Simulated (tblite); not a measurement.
**C4H7N (SMILES C=CC(=C)N) at GFN2-xTB**

What is the electronic atomisation energy of C4H7N at GFN2-xTB? 

The calculation is run with tblite 0.8.0.

15 further runs of the same task are left out: 15 set aside as unsound or not needed.

### Step 1. The molecule

The species is C4H7N (12 atoms), meant as a singlet with charge 0. SMILES: `C=CC(=C)N`. Geometry: optimised at GFN2-xTB. This is one conformer, not always the lowest.

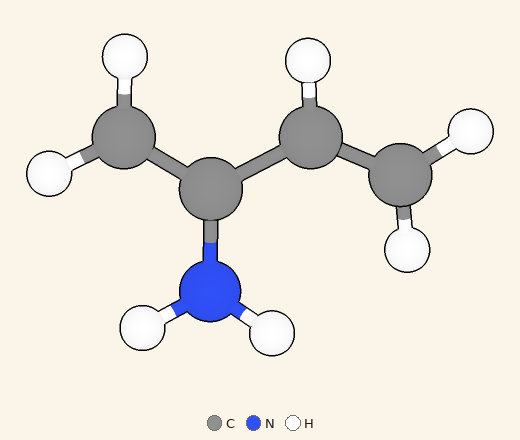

The structure, seen from a chosen angle (carbon grey, nitrogen blue, hydrogen white).

### Step 2. The harmonic vibrations at GFN2-xTB

The input, input.xyz:

```xyz
12

C     -1.796877     0.424544     0.587882
C     -0.493520     0.330037     0.820730
C      0.514238    -0.150804    -0.120390
C      1.765602    -0.393826     0.292231
N      0.101749    -0.411541    -1.420412
H     -2.475533     0.786372     1.341219
H     -2.244649     0.128526    -0.346095
H     -0.100556     0.615310     1.787018
H      2.050336    -0.268628     1.319700
H      2.522183    -0.758498    -0.381024
H     -0.622021     0.195116    -1.772104
H      0.856049    -0.552007    -2.075056
```

The input, run.py:

```python
import json
import numpy as np
from tblite.interface import Calculator
from tblite.interface import symbols_to_numbers
from ase.data import atomic_masses

symbols = list(map(str, np.loadtxt("input.xyz", skiprows=2, usecols=0, dtype=str, ndmin=1)))
numbers = np.array(symbols_to_numbers(symbols))
positions = np.loadtxt("input.xyz", skiprows=2, usecols=(1, 2, 3), ndmin=2) / 0.529177210903

xtb = Calculator("GFN2-xTB", numbers, positions, charge=0, uhf=0)
xtb.set("verbosity", 0)
xtb.set("accuracy", 0.01)
wfn = xtb.singlepoint()
h = 0.005  # bohr
n = positions.size
H, D = np.zeros((n, n)), np.zeros((n, 3))
for a in range(n):
    g, d = [], []
    for sign in (1, -1):
        x = positions.ravel().copy()
        x[a] += sign * h
        xtb.update(x.reshape(-1, 3))
        y = xtb.singlepoint()
        g.append(y.get('gradient').ravel())
        d.append(y.get('dipole'))
    H[a], D[a] = (g[0] - g[1]) / (2 * h), (d[0] - d[1]) / (2 * h)
mass = np.repeat(atomic_masses[numbers], 3)
H = (H + H.T) / 2 / np.sqrt(np.outer(mass, mass))
# project out translations and rotations
com = positions - atomic_masses[numbers] @ positions / atomic_masses[numbers].sum()
T = [np.tile(v, len(numbers)) for v in np.eye(3)] + [np.cross(com, v).ravel() for v in np.eye(3)]
U, sv, _ = np.linalg.svd((np.array(T) * np.sqrt(mass)).T)
Q = U[:, (sv > 1e-3 * sv.max()).sum():]
w, V = np.linalg.eigh(Q.T @ H @ Q)
freq = np.sign(w) * np.sqrt(np.abs(w)) * 5140.487
inten = (((Q @ V).T / np.sqrt(mass)) @ D) ** 2
inten = inten.sum(axis=1) * 974.88
print(f"E = {wfn.get('energy'):.8f} Eh, max gradient {np.abs(wfn.get('gradient')).max():.2e} Eh/bohr")
print("mode   frequency/cm^-1   IR/(km/mol)")
for i, (v, s) in enumerate(zip(freq, inten), 1):
    print(f"{i:4d} {v:14.2f} {s:14.3f}")
zpe = freq[freq > 0].sum() / 2 / 219474.63
print(f"imaginary modes: {(freq < -10).sum()}, zero-point energy {zpe:.6f} Eh = {zpe * 2625.4996:.4f} kJ/mol")
out = {k: np.asarray(wfn.get(k)).tolist() for k in ("energy", "gradient", "charges", "dipole", "orbital-energies", "orbital-occupations")}
out.update(symbols=symbols, positions=(positions * 0.529177210903).tolist(), frequencies=freq.tolist(), intensities=inten.tolist(), zpe=zpe)
json.dump(out, open("results.json", "w"))
```

Started as:

```
$ python run.py
```

The log of the run:

```text
E = -14.98675263 Eh, max gradient 2.54e-05 Eh/bohr
mode   frequency/cm^-1   IR/(km/mol)
   1         101.12          0.272
   2         270.77          1.556
   3         349.87         27.193
   4         413.38          8.732
   5         428.45          2.368
   6         525.77          7.980
   7         632.33        124.187
   8         700.00        147.305
   9         721.52         24.153
  10         811.14         24.376
  11         851.63          2.515
  12         886.09         12.796
  13         969.39          1.508
  14        1008.68         15.025
  15        1034.90         14.886
  16        1087.97         10.975
  17        1287.83          0.878
  18        1338.21         41.284
  19        1412.07          5.911
  20        1422.80         14.088
  21        1508.64         47.296
  22        1664.43         90.431
  23        1674.37          8.262
  24        3068.09         24.754
  25        3104.14         17.813
  26        3113.23         31.086
  27        3126.50         47.884
  28        3154.93         40.407
  29        3449.29          2.355
  30        3497.66          0.035
imaginary modes: 0, zero-point energy 0.099363 Eh = 260.8768 kJ/mol
```

Run time: 0.61 s. Hardware: 1 thread of Intel Xeon at 2.70GHz, shared host.

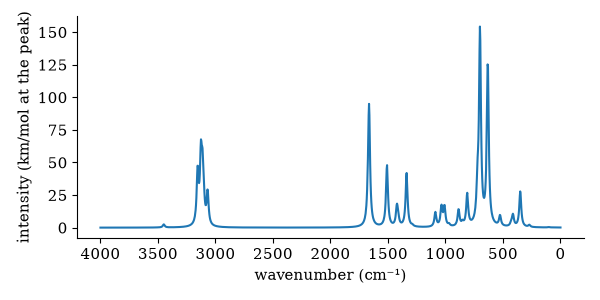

Harmonic infrared spectrum, unscaled, lines broadened by 10 cm⁻¹.

### Step 3. The C atom: the energy at GFN2-xTB

The input, script.py:

```python
"""GFN2-xTB single point with ASE"""
import json
import numpy as np
from ase import Atom, Atoms
from tblite.ase import TBLite
from ase.units import kcal, mol as mol_
from ase.units import Debye

molecule = Atoms([
    Atom("C", (0.000000, 0.000000, 0.000000)),
])
start = molecule.get_positions()

molecule.calc = TBLite(
    method="GFN2-xTB",
    multiplicity=3,
    accuracy=0.1,
    spin_polarization=1.0,
    verbosity=0,
)
print(f"Potential energy: {molecule.get_potential_energy() / (kcal / mol_):.6f} kcal/mol")
print(f"Dipole: {np.linalg.norm(molecule.get_dipole_moment()) / Debye:.4f} D")
for a, q in zip(molecule, molecule.get_charges()):
    print(f"{a.symbol}{a.index + 1} {q:+.4f}")
json.dump(dict(energy=molecule.get_potential_energy(), forces=molecule.get_forces().tolist(), dipole=molecule.get_dipole_moment().tolist(), charges=molecule.get_charges().tolist(),
               symbols=molecule.get_chemical_symbols(), start=start.tolist(), final=molecule.positions.tolist()), open("results.json", "w"))
```

Run the same way, it converges to -1.83865 Eh (log not shown).

### Step 4. The H atom: a single-point energy at GFN2-xTB

The input, molecule.xyz:

```xyz
1
start geometry
H      0.000000     0.000000     0.000000
```

The input, job.py:

```python
import json
import numpy as np
from tblite.interface import Calculator
from tblite.interface import symbols_to_numbers

symbols = list(map(str, np.loadtxt("molecule.xyz", skiprows=2, usecols=0, dtype=str, ndmin=1)))
numbers = np.array(symbols_to_numbers(symbols))
positions = np.loadtxt("molecule.xyz", skiprows=2, usecols=(1, 2, 3), ndmin=2) / 0.52917721

calc = Calculator("GFN2-xTB", numbers, positions, charge=0, uhf=1)
calc.set("accuracy", 0.1)
calc.add("spin-polarization", 1.0)
result = calc.singlepoint()

print(f"Energy: {result.get('energy') * 627.5095:.8f} kcal/mol")
eps = np.atleast_2d(result.get("orbital-energies")) * 27.211386
occ = np.atleast_2d(result.get("orbital-occupations"))
filled = occ.sum(axis=0) if eps.shape[0] == 1 else occ[0]
homo = np.nonzero(filled > 0.5)[0].max()
print(f"HOMO {eps[0, homo]:.4f} eV")
if homo + 1 < eps.shape[1]:
    print(f"LUMO {eps[0, homo + 1]:.4f} eV, gap {eps[0, homo + 1] - eps[0, homo]:.4f} eV")
mu = result.get("dipole") * 2.541746
print(f"Dipole moment: {np.linalg.norm(mu):.4f} D, components " + " ".join(f"{c:.4f}" for c in mu))
q = result.get("charges")
print("Charges:", " ".join(f"{s}{i + 1}={c:+.4f}" for i, (s, c) in enumerate(zip(symbols, q))))
out = {k: np.asarray(result.get(k)).tolist() for k in ("energy", "gradient", "charges", "dipole", "orbital-energies", "orbital-occupations")}
out.update(symbols=symbols, positions=(positions * 0.529177210903).tolist())
json.dump(out, open("results.json", "w"))
```

Run the same way, it converges to -0.42930 Eh (log not shown).

### Step 5. The N atom: a single-point energy at GFN2-xTB

The input, calc.py:

```python
# GFN2-xTB single point with ASE
import json
import numpy as np
from ase import Atoms
from tblite.ase import TBLite
from ase.units import Debye

mol = Atoms(
    symbols=["N"],
    positions=[
        [0.000000, 0.000000, 0.000000],
    ],
)
start = mol.get_positions()

mol.calc = TBLite(
    method="GFN2-xTB",
    multiplicity=4,
    accuracy=0.1,
    spin_polarization=1.0,
)
print(f"Potential energy: {mol.get_potential_energy():.6f} eV")
print(f"Dipole: {np.linalg.norm(mol.get_dipole_moment()) / Debye:.4f} D")
print("Charges:", np.round(mol.get_charges(), 4))
json.dump(dict(energy=mol.get_potential_energy(), forces=mol.get_forces().tolist(), dipole=mol.get_dipole_moment().tolist(), charges=mol.get_charges().tolist(),
               symbols=mol.get_chemical_symbols(), start=start.tolist(), final=mol.positions.tolist()), open("results.json", "w"))
```

Run the same way, it converges to -2.72035 Eh (log not shown).

### Step 6. Summary of results

At GFN2-xTB:

```
                                     quantity         value
                       molecule: total energy  -14.98675 Eh
                      molecule: dipole moment        1.48 D
                        molecule: HOMO energy      -9.56 eV
                        molecule: LUMO energy      -6.35 eV
                      molecule: HOMO–LUMO gap       3.21 eV
           molecule: largest force on an atom    0.002 eV/Å
         molecule: lowest harmonic wavenumber      101 cm⁻¹
        molecule: highest harmonic wavenumber     3498 cm⁻¹
                  molecule: zero-point energy  260.9 kJ/mol
                         C atom: total energy   -1.83865 Eh
                        C atom: dipole moment        0.00 D
             C atom: largest force on an atom    0.000 eV/Å
                         H atom: total energy   -0.42930 Eh
                        H atom: dipole moment        0.00 D
H atom: HOMO energy (as the program lists it)     -12.66 eV
             H atom: largest force on an atom    0.000 eV/Å
                         N atom: total energy   -2.72035 Eh
                        N atom: dipole moment        0.00 D
             N atom: largest force on an atom    0.000 eV/Å
                electronic atomisation energy     51.885 eV
```

In words: Taking the molecule apart into free atoms costs 51.89 eV (1197 kcal/mol), before zero-point energy and without spin-orbit coupling. Tight-binding and semi-empirical models aren't fitted to free atoms, so this value can be far from the true one. All 30 modes (molecule) are real, so the shape is a minimum at this level.
